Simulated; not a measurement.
**What other settings do to the phonons of SrO (model cell, started as zinc blende)**

Wanted: the effect of changed and faulty phonon settings on SrO (model cell, started as zinc blende).

Method: DFT PBEsol, scalar-relativistic, plane waves, PAW; PAW set soft_1.

The structure was built from a prototype and need not be the compound's stable phase.

### Step 1. The structure

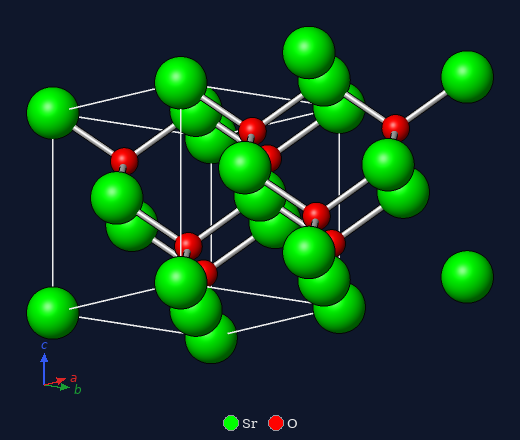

The cell as given, from a free direction (strontium green, oxygen red). 2×1×1 cells are drawn. This picture shows the conventional cell, with its axes. Bonds to atoms that aren't drawn are left out. Some periodic images of atoms are drawn too.

### Step 2. Modes at Γ

The cell comes from relaxations at this level that are not shown. The zone centre comes first: it holds the modes that light can see, as far as symmetry allows. The response to a homogeneous field gives the Born charges and the dielectric tensor, and its change with displacement the Raman tensors.

input.yaml

```yaml
crystal:
  lattice:
    - [0.0, 2.7695061379, 2.7695061379]
    - [2.7695061379, 0.0, 2.7695061379]
    - [2.7695061379, 2.7695061379, 0.0]
  atoms:
    - { symbol: Sr, position: [0.0, 0.0, 0.0] }
    - { symbol: O, position: [0.25, 0.25, 0.25] }
kpoints:
  mp_grid: { grid: [8, 8, 8] }
hamiltonian:
  xc: pbesol
  pseudopotentials: { kind: paw, paw: { folder: soft_1 }, xc_functional: pbe }
scf:
  occupations: { method: fixed }
output:
  eigenvalues: true
phonons:
  method: dfpt
  dielectric: true
  rigid_motions: translations
  raman: true
```

The run is started by

```bash
$ dft run input.yaml --threads 4 --pin off --max-ram 10240MiB --backend cpu --events-out ev --progress --plain --runs-dir out
```

Numbers of over 12 decimals in the logs are rounded to 6 here.

What it wrote:

```text
Engine: dft, x86_64-unknown-linux-gnu
Pseudopotentials: kind: paw
Pseudopotential: Sr, paw, valence charge 10, recommended cutoff 420 eV (normal), soft_1/Sr.paw
Pseudopotential: O, paw, valence charge 6, recommended cutoff 420 eV (normal), soft_1/O.paw
Functional definition: PBEsol
  exchange = pbesol_x
  correlation = pbesol_c
Crystal: 2 atoms, lattice volume = 42.485 Å³
Basis set: ecut = 420 eV, 869 PW (Γ), exchange–correlation on 54×54×54 points (8 copies of the dense FFT grid, shifted against one another)
Bands: 12, of which v1, the nominal top of the filled ones, is band 8 counted from 1 (7 counted from 0)
Symmetry: 24 space group operations
k-points: 95 of 512 (irreducible under 4 space group operations, time reversal used)
Non-local potential: Sr, projectors of the file, l = 0: 3, l = 1: 2, l = 2: 2
Non-local potential: O, projectors of the file, l = 0: 2, l = 1: 2, l = 2: 1
PAW form: soft (Blöchl's): semilocal exchange-correlation on the pseudo side does not see the compensation charge
PAW frozen core: Sr, regenerated for the run's functional, and the local potential with it (the file was generated under x = pbe(κ = 0.804, μ = 0.219515), c = pbe(β = 0.066725))
PAW frozen core: O, regenerated for the run's functional, and the local potential with it (the file was generated under x = pbe(κ = 0.804, μ = 0.219515), c = pbe(β = 0.066725))
PAW one-centre angular grid: Sr, 110 points (default); XC on 64 Gauss nodes
PAW one-centre angular grid: O, 110 points (default); XC on 64 Gauss nodes
Initial density: superposition of atomic densities (chi_scale 0.1, normalization cell, long waves kept (reshape's long-wave potential 0.00 eV rms))
Initial wavefunctions: pseudopotential atomic-orbital guess
Functional: x = pbesol(κ = 0.804, μ = 0.123457), c = pbesol(β = 0.046)
SCF iter   1: F=—  HF=-4056.312471 eV  |F-HF|=—  |Δ(HF+E_count)|=         —  Δρ=7.26e-2  dr2=2.08e0  ethr=3.10e-3  ⟨swp⟩=6.9  Hψ=7543  notcnv=0  defer=141
preconditioner: auto → none  [insulator: Δε(μ)=1.948 eV  Ē_g=15.535 eV  n_scr=14 (ndim 8)  ℏωp=21.3 eV  f_vac=0.000  ε∞_Penn≈2.9]
SCF iter   2: F=—  HF=-4056.019376 eV  |F-HF|=—  |Δ(HF+E_count)|=   2.93e-1  Δρ=5.21e-2  dr2=1.37e0  ethr=3.10e-3  ⟨swp⟩=2.9  Hψ=3081  notcnv=0  defer=173
SCF iter   3: F=—  HF=-4055.770329 eV  |F-HF|=—  |Δ(HF+E_count)|=   2.49e-1  Δρ=2.23e-2  dr2=1.51e-1  ethr=3.10e-3  ⟨swp⟩=2.0  Hψ=1846  notcnv=0  defer=147
SCF iter   4: F=—  HF=-4055.765439 eV  |F-HF|=—  |Δ(HF+E_count)|=   4.89e-3  Δρ=5.49e-3  dr2=1.15e-2  ethr=9.43e-4  ⟨swp⟩=2.1  Hψ=1712  notcnv=0  defer=179
SCF iter   5: F=—  HF=-4055.771161 eV  |F-HF|=—  |Δ(HF+E_count)|=   5.72e-3  Δρ=8.59e-4  dr2=2.39e-4  ethr=7.20e-5  ⟨swp⟩=3.0  Hψ=2004  notcnv=0  defer=181
SCF iter   6: F=—  HF=-4055.771464 eV  |F-HF|=—  |Δ(HF+E_count)|=   3.03e-4  Δρ=9.08e-5  dr2=2.56e-6  ethr=1.49e-6  ⟨swp⟩=3.6  Hψ=2145  notcnv=0  defer=183
SCF iter   7: F=—  HF=-4055.771472 eV  |F-HF|=—  |Δ(HF+E_count)|=   7.31e-6  Δρ=1.61e-5  dr2=7.50e-8  ethr=1.60e-8  ⟨swp⟩=2.2  Hψ=1824  notcnv=0  defer=57
SCF iter   8: F=—  HF=-4055.771473 eV  |F-HF|=—  |Δ(HF+E_count)|=   1.27e-6  Δρ=2.50e-6  dr2=1.43e-9  ethr=4.69e-10  ⟨swp⟩=2.0  Hψ=1859  notcnv=0  defer=13
SCF iter   9: F=-4055.771473 eV  HF=-4055.771473 eV  |F-HF|=2.27e-12  |Δ(HF+E_count)|=   3.15e-9  Δρ=2.27e-7  dr2=2.00e-11  ethr=1.00e-12  ⟨swp⟩=11.8  Hψ=9654  notcnv=0
SCF 1 converged in 9 iterations: F = -4055.771473 eV  dr2 = 2.00e-11
  greatest PAW one-centre occupation: 0.987 electrons in one spin orbital (limit 2), on the Sr atom at site 0 (counted from 0), in its partial waves of l = 0
DFPT response loops at Γ: preconditioner auto → none (the input reference at scf.mixing.eps_inf says where Resta's filter doesn't serve); β = 0.50; Broyden in place of MSR1
── the response to a field inside a basis, on 8×8×8 k-points: an SCF that follows is theirs, and a resumed run solves both again ──
Bands: 9, of which v1, the nominal top of the filled ones, is band 8 counted from 1 (7 counted from 0)
k-points: 60 of 512 (irreducible under 6 space group operations, time reversal used)
Initial density: handed on by an earlier stage of this run
Initial wavefunctions: pseudopotential atomic-orbital guess (no wavefunctions were taken with the density)
Eigensolver: Dense (60 Hₖ)
SCF iter   1: F=—  HF=-4055.771576 eV  |F-HF|=—  |Δ(HF+E_count)|=         —  Δρ=2.70e-4  dr2=5.19e-6  ethr=1.00e-1
preconditioner: auto → none  [insulator: Δε(μ)=2.618 eV  Ē_g=13.061 eV  n_scr=14 (ndim 8)  ℏωp=21.3 eV  f_vac=0.063  ε∞_Penn≈3.7]
SCF iter   2: F=—  HF=-4055.771578 eV  |F-HF|=—  |Δ(HF+E_count)|=   1.85e-6  Δρ=1.26e-4  dr2=3.31e-6  ethr=3.25e-8
SCF iter   3: F=—  HF=-4055.771579 eV  |F-HF|=—  |Δ(HF+E_count)|=   6.69e-7  Δρ=1.02e-4  dr2=2.40e-6  ethr=2.07e-8
SCF iter   4: F=—  HF=-4055.771578 eV  |F-HF|=—  |Δ(HF+E_count)|=   2.69e-7  Δρ=8.09e-6  dr2=1.03e-8  ethr=1.50e-8
SCF iter   5: F=-4055.771578 eV  HF=-4055.771578 eV  |F-HF|=9.55e-12  |Δ(HF+E_count)|=   5.63e-9  Δρ=4.49e-7  dr2=5.66e-11  ethr=6.45e-11
SCF 1 converged in 5 iterations: F = -4055.771578 eV  dr2 = 5.66e-11
DFPT response loops at Γ: mixed as the last ones told, above
DFPT response loops at Γ: mixed as the last ones told, above
DFPT response loops at Γ: mixed as the last ones told, above
SCF converged after 9 iterations
Free energy (F): -4055.771473 eV
Harris-Foulkes:  -4055.771473 eV  (|F-HF|=2.27e-12)
Internal energy: -4055.771473 eV  (E = F + TS)
E sigma→0 (E₀):  -4055.771473 eV
Fermi energy:    5.283144 eV
--- Per-component energies (eV) ---
  E_band       = -96.585197
  E_kinetic    = 403.350244
  E_local      = -1083.083109  (includes V_loc(G=0)·N_el)
  E_nonlocal   = 286.857710
  E_hartree    = 315.028365
  E_xc         = -246.085431
  E_vxc        = -248.227853  (∫ρ·V_xc dr)
  E_paw        = -2796.420070  (= ΣΔE_a)
  E_vpaw       = -85.539578  (= ΣTr[D̂ρ^β])
  E_aug_tail   = 0.000738  (compensation charges beyond the density's cutoff)
  E_ewald      = -935.589556
  E_core_change = 0.169636  (= ΣΔE_core)
  E_smearing   = -0.000000  (= −TS)
  E_closure    = -0.000000  (closes the sum)
  Σ components = -4055.771473   (vs F -4055.771473, Δ=0.00e0)
--- Band table (eV; the first three rows and the last of 95) ---
  k-point 0: bands = [... 4 lower, -8.5714, 4.3744, 4.3744, 4.3744, 7.7372, 13.4436, 13.4436, 14.7821]
  k-point 1: bands = [... 4 lower, -8.2686, 4.2712, 4.4306, 4.4306, 8.2644, 13.1034, 13.1034, 14.4207]
  k-point 2: bands = [... 4 lower, -7.8705, 4.2363, 4.5571, 4.5571, 9.3485, 12.7941, 12.7941, 13.6977]
  k-point 94: bands = [... 4 lower, -7.0825, 4.5437, 4.5645, 5.2831, 9.8251, 10.9428, 13.9475, 15.0337]
--- Phonons (Γ-DFPT): 2 representative perturbations + reference, on 95 of 512 k-points (Σ response iterations 6) ---
  k mesh reduced under 4 symmetry operations, with k and −k counted as one. Each operation leaves every solved perturbation unchanged. A smaller set is not considered because the run solves the response to a homogeneous field
  ASR residual: 2.415e-4 → 0.000e0 eV/Å²; symmetrization residual: 8.825e-7 eV/Å²
  ASR residual per site (eV/Å²): 2.41e-4 1.62e-4
  Γ frequencies (cm⁻¹): 0.00 0.00 0.00 325.85 325.85 325.85
  ε∞ (high-frequency dielectric tensor):
        3.427890     0.000000     0.000000
       -0.000000     3.427890    -0.000000
        0.000000    -0.000000     3.427890
  ε⁰ (static dielectric tensor: ions relaxed, cell fixed):
        7.082411     0.000000    -0.000000
       -0.000000     7.082411     0.000000
       -0.000000     0.000000     7.082411
  ε⁰ − ε∞ (ionic part):
        3.654520     0.000000    -0.000000
        0.000000     3.654520     0.000000
       -0.000000     0.000000     3.654520
  softest optical mode at Γ: 325.85 cm⁻¹; the repairs (sum rule, projections) moved no ω² at Γ by more than (1.69 cm⁻¹)²
  Born effective charges Z* (e; rows j = field, columns β = displacement):
    site 0:
         2.12900   -0.00000   -0.00000
         0.00000    2.12900   -0.00000
        -0.00000   -0.00000    2.12900
    site 1:
        -2.12900    0.00000    0.00000
        -0.00000   -2.12900    0.00000
         0.00000    0.00000   -2.12900
  Z* charge neutrality: 3.880e-5 e pre-enforcement
  k-mesh period / interband length: 31.3 Å / 1.36 Å = 23.05 at k = (0.0000, 0.0000, 0.0000), direct gap 3.363 eV — 14 or more, which is no proof of convergence
  Raman tensors (in the event stream and the table raman_tensors.tsv): an entry may err by 6.2e-3 Å², one of the second-order susceptibility by 7.2e-2 pm/V (basis, points and sum rule); their sum over the sites missed zero by 1.755e-5 Å² ahead of its enforcement
  optical modes at Γ without the LO–TO term, one row a degenerate level:
      ω (cm⁻¹)  modes    IR ((D/Å)²/amu)  static Raman (Å⁴/amu)  depolarisation
        325.85      3            23.1887                24.5754           0.750
  optical modes at Γ + LO–TO along q̂ = [1.0000, 0.0000, 0.0000]:
      ω (cm⁻¹)  modes    IR ((D/Å)²/amu)  static Raman (Å⁴/amu)  depolarisation
        325.85      2            15.4591                16.3836           0.750
        468.38      1             7.7296                 9.6224           0.750
  optical modes at Γ + LO–TO along q̂ = [0.0000, 1.0000, 0.0000]:
      ω (cm⁻¹)  modes    IR ((D/Å)²/amu)  static Raman (Å⁴/amu)  depolarisation
        325.85      2            15.4591                16.3836           0.750
        468.38      1             7.7296                 9.6224           0.750
  optical modes at Γ + LO–TO along q̂ = [0.0000, 0.0000, 1.0000]:
      ω (cm⁻¹)  modes    IR ((D/Å)²/amu)  static Raman (Å⁴/amu)  depolarisation
        325.85      2            15.4591                16.3836           0.750
        468.38      1             7.7296                 9.6224           0.750
```

The job ended after 23 s (4 threads of AMD EPYC 9R14 (Zen 4), shared host; peak memory 0.69 GiB).

In the SCF lines HF is the Harris–Foulkes energy and dr2 the Hartree energy of the density residual, in eV; the loop may stop once dr2 is under the threshold and the program's other checks hold. Hψ counts applications of the Hamiltonian.

This step gave:

```yaml
gap_on_the_k_mesh: 2.454 eV
volume_per_atom: 21.24 Å³
sum_rule_residual_before_enforcement: 2.41e-4 eV/Å²
miss_of_the_charge_sum_rule: 3.88e-5 e
point_group: -43m
highest_optical_mode_at_the_zone_centre_no_lo_to_term: 325.9 cm⁻¹
lowest_optical_zone_centre_mode: 325.9 cm⁻¹
mean_high_frequency_dielectric_constant: 3.428
largest_born_charge_third_of_the_trace: 2.129 e
mean_static_dielectric_constant: 7.082
top_of_the_zone_centre_spectrum_with_the_field: 468.4 cm⁻¹
```

Without the LO-TO term. Patterns of degenerate modes are one choice out of their space. Modes at Γ, with each element's share of the kinetic energy:

| mode | frequency (cm⁻¹) | symmetry | Sr % | O % |
| --- | --- | --- | --- | --- |
| 1 | 0.0 | acoustic | 85 | 15 |
| 2 | 0.0 | acoustic | 85 | 15 |
| 3 | 0.0 | acoustic | 85 | 15 |
| 4 | 325.9 | T2 | 15 | 85 |
| 5 | 325.9 | T2 | 15 | 85 |
| 6 | 325.9 | T2 | 15 | 85 |

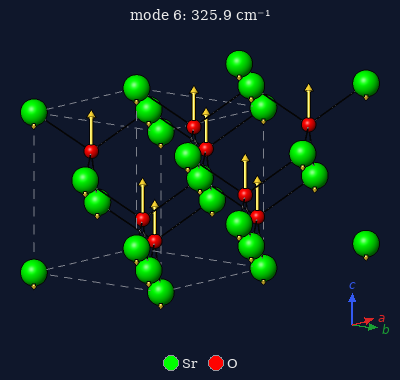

Displacement patterns of mode 6 at Γ; arrows are exaggerated. Bonds to atoms that aren't drawn are left out. 2×1×1 conventional cells are drawn. Some periodic images of atoms are drawn too.

Before it was imposed, the acoustic sum rule was missed by 2.4e-4 eV/Å² and the charge sum rule by 3.9e-5 e. Small misses are needed for a sound result but don't prove that mesh and cutoff are converged. The lowest optical mode is real, 326 cm⁻¹.

### Step 3. Response at finite wavevector

Stability and thermal properties need the whole zone. Linear response on a 4×4×4 q mesh gives force constants as far as a supercell of that size would, and the tensors from the zone-centre run are typed in so that the long-range dipole term is interpolated apart.

input.yaml, the sections that differ from step 2:

```yaml
phonons:
  method: dfpt
  qmesh: [4, 4, 4]
  temperatures: { t_max: 1000, t_step: 50 }
  qpath:
    path:
      - [[0.0, 0.0, 0.0], [-0.5, -0.5, 0.0], [-0.375, -0.375, 0.25]]
      - [[-0.375, 0.0, 0.375], [0.0, 0.0, 0.0], [0.0, 0.0, 0.5], [-0.5, -0.25, 0.25], [-0.5, -0.5, 0.0]]
    npoints: 10
  non_analytic_term:
    high_frequency_dielectric_tensor: [[3.4279, 0.0, 0.0], [0.0, 3.4279, 0.0], [0.0, 0.0, 3.4279]]
    born_effective_charges:
      - { species: Sr, tensor: [[2.129, 0.0, 0.0], [0.0, 2.129, 0.0], [0.0, 0.0, 2.129]] }
      - { species: O, tensor: [[-2.129, 0.0, 0.0], [0.0, -2.129, 0.0], [0.0, 0.0, -2.129]] }
    source: "zone-centre run at this cell"
# crystal, kpoints, hamiltonian, scf, output: as in step 2
```

What it wrote:

```text
Warning: phonons: the dynamical matrix that this run interpolates holds no multipole term above the dipole-dipole one, and a site of this crystal is no centre of inversion, so its interpolated transverse optical and acoustic branches and sound speeds can stay off near Gamma, and the density of states and the thermodynamics with them. What a run solves at a wave vector of phonons.qpoints, Gamma apart, where the deck admits one, is free of this, and under fd what a larger phonons.supercell samples
[...]
Crystal: 2 atoms, lattice volume = 42.485 Å³
Basis set: ecut = 420 eV, 869 PW (Γ), exchange–correlation on 54×54×54 points (8 copies of the dense FFT grid, shifted against one another)
Bands: 12, of which v1, the nominal top of the filled ones, is band 8 counted from 1 (7 counted from 0)
Symmetry: 24 space group operations
k-points: 29 of 512 (time reversal used)
[...]
SCF iter   1: F=—  HF=-4056.312171 eV  |F-HF|=—  |Δ(HF+E_count)|=         —  Δρ=7.25e-2  dr2=2.07e0  ethr=3.10e-3  ⟨swp⟩=6.7  Hψ=2271  notcnv=0  defer=41
[...]
SCF iter  10: F=-4055.771473 eV  HF=-4055.771473 eV  |F-HF|=9.09e-13  |Δ(HF+E_count)|=  1.18e-11  Δρ=1.77e-8  dr2=6.13e-14  ethr=1.00e-12  ⟨swp⟩=9.9  Hψ=2501  notcnv=0
SCF 1 converged in 10 iterations: F = -4055.771473 eV  dr2 = 6.13e-14
[...]
NSCF: frozen V_eff on 29 k-points
[...]
DFPT response loops at q = (0, 0, 0) (fractional): preconditioner auto → none (the input reference at scf.mixing.eps_inf says where Resta's filter doesn't serve); β = 0.50; Broyden in place of MSR1
[...]
SCF converged after 10 iterations
Free energy (F): -4055.771473 eV
[...]
Internal energy: -4055.771473 eV  (E = F + TS)
E sigma→0 (E₀):  -4055.771473 eV
Fermi energy:    5.283148 eV
[...]
--- Band table (eV; the first three rows and the last of 29) ---
  k-point 0: bands = [... 4 lower, -8.5714, 4.3744, 4.3744, 4.3744, 7.7372, 13.4436, 13.4436, 14.7821]
  k-point 1: bands = [... 4 lower, -8.2686, 4.2712, 4.4306, 4.4306, 8.2644, 13.1034, 13.1034, 14.4207]
  k-point 2: bands = [... 4 lower, -7.8705, 4.2363, 4.5571, 4.5571, 9.3485, 12.7941, 12.7941, 13.6977]
  k-point 28: bands = [... 4 lower, -7.0825, 4.5437, 4.5645, 5.2831, 9.8251, 10.9428, 13.9475, 15.0337]
--- Phonons (Γ-DFPT): 2 representative perturbations + reference (Σ response iterations 6) ---
  ASR residual: 2.096e-5 → 0.000e0 eV/Å²; symmetrization residual: 8.599e-7 eV/Å²
  ASR residual per site (eV/Å²): 2.10e-5 3.93e-6
  Γ frequencies (cm⁻¹): 0.00 0.00 0.00 325.85 325.85 325.85
--- Phonons (arbitrary-q DFPT): 8 irreducible q on the 4×4×4 mesh ---
  q = [0.0000, 0.0000, 0.0000] (star 1, of the zone-centre solve; hermiticity 3.26e-7, symmetrization 8.04e-14): -0.00 -0.00 0.00 325.85 325.85 325.85
  q = [0.0000, 0.0000, 0.2500] (star 8, 2 solved perturbations on 288 of 512 k-point pairs; hermiticity 2.50e-7, symmetrization 6.66e-14): 42.36 42.36 129.53 319.33 319.33 445.27
[...]
q = [0.0000, 0.2500, 0.2500] (star 6, 4 solved perturbations in 528 linear systems a pass and spin channel, the states on 164 of 512 k-point pairs; hermiticity 4.62e-7, symmetrization 3.64e-14): 74.04 74.04 125.98 313.88 313.88 449.81
[...]
sum rule: each row above includes the acoustic sum rule's correction from the zone centre's row sums; it moved no ω² by more than (0.26 cm⁻¹)²
  mesh force constants: q→R imaginary residual 1.15e-18; ASR residual 2.096e-5 → 0.000e0 eV/Å²; symmetrization residual 1.998e-15 eV/Å²
  interpolated dispersion: 63 rows × 6 modes
  density of states and harmonic sums: on the 20×20×20 q-mesh, interpolated from the force constants of a 4×4×4 supercell (with the dipole–dipole term of supplied tensors)
  largest difference from the sums on the solved wave vectors: F 1.05e-2 eV, S 1.45e-5 and C_V 3.98e-6 eV/K
  zero-point energy: 0.087011 eV/cell   skipped modes (ω ≤ 0): 3   left out of the sums: 6.25e-5 of the cell's modes: C_V's classical limit lies that fraction below 3 k_B per atom; for a crystal, a wire or a layer, F and S can be off by more, and a phonons.interpolated_qmesh denser along its periods is the remedy for the sampling
```

Elapsed: 30 s, on 4 threads; peak memory 0.92 GiB.

This step gave:

| Property | Result |
| --- | --- |
| sum-rule residual before enforcement | 2.10e-5 eV/Å² |
| lowest frequency on the path | 0 cm⁻¹ |
| highest frequency on the path or at a solved wavevector | 468.4 cm⁻¹ |
| mean frequency | 234 cm⁻¹ |
| Debye temperature (second moment) | 492 K |
| logarithmic mean frequency | 193.5 cm⁻¹ |
| lowest mode on the q mesh (acoustic modes at Γ apart) | 42.36 cm⁻¹ |
| zero-point energy per atom | 43.51 meV |
| heat capacity at 300 K | 22 J/(mol atoms K) |
| vibrational entropy at 300 K | 28.37 J/(mol atoms K) |
| edges of the widest gap between branches, on path and mesh | 207.8, 297.5 cm⁻¹ |

Frequencies (cm⁻¹) solved at each irreducible wavevector; negative means imaginary. Frequencies by wavevector, by row:

| q in reciprocal lattice units | star | mode 1 | mode 2 | mode 3 | mode 4 | mode 5 | mode 6 |
| --- | --- | --- | --- | --- | --- | --- | --- |
| 0 0 0 | 1 | 0 | 0 | 0 | 325.9 | 325.9 | 325.9 |
| 0 0 0.25 | 8 | 42.4 | 42.4 | 129.5 | 319.3 | 319.3 | 445.3 |
| 0 0 -0.5 | 4 | 61.3 | 61.3 | 207.8 | 312.5 | 312.5 | 407.9 |
| 0 0.25 0.25 | 6 | 74 | 74 | 126 | 313.9 | 313.9 | 449.8 |
| 0 0.25 -0.5 | 24 | 90.4 | 127.6 | 185.7 | 305.4 | 318.1 | 409.3 |
| 0 0.25 -0.25 | 12 | 65.7 | 129.1 | 166.4 | 311.2 | 325.5 | 412.8 |
| 0 -0.5 -0.5 | 3 | 113.2 | 113.2 | 201.1 | 297.9 | 297.9 | 419.5 |
| 0.25 -0.5 -0.25 | 6 | 136 | 149 | 177.2 | 297.5 | 330 | 391.6 |

Symmetry leaves 8 wavevectors to solve. The lowest mode among them, the acoustic zeros apart, lies at q = (0, 0, 0.25) and is real, 42.4 cm⁻¹.

(Continued in part 2 of 2.)

[Logs are printed without paths, hosts, clocks, repeated set-up lines and the standing remarks that a program may print on its own settings, such as how far it seeks lower states.]

[Hosts, paths, dates, database ids (printed as entryN), source tags and the programs' standing remarks are cut or masked in the printed files.]
